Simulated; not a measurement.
# Ionisation energy of two layers of 1T-HgI₂

Two layers of 1T-HgI₂ between vacuum on both sides (LDA, 18 × 18 k-points in the plane). The curve is the electrostatic potential energy of an electron, averaged over planes parallel to the surface; zero is the valence edge.

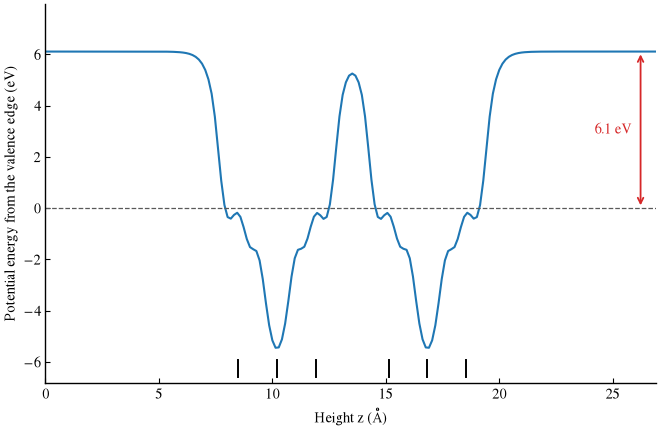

Away from the layers the potential is flat, and its height above the valence edge is the ionisation energy: 6.1 eV on both faces. The ticks at the foot mark the six atomic layers, 10.0 Å from the first to the last. Near the atoms the curve depends on how their cores are smoothed; only its flat parts count here. LDA puts the valence edge too high as a rule, so measured ionisation energies tend to be larger. Whether such a sheet can be made isn't tested here.

Unless a measurement is named, the values are calculated.

Run time: 2.3 min on 2 threads of Arm Neoverse N1, shared host (SCF and DOS, LDA, HgI2, 6 atoms, k-mesh 18×18×1, cutoff 420 eV).
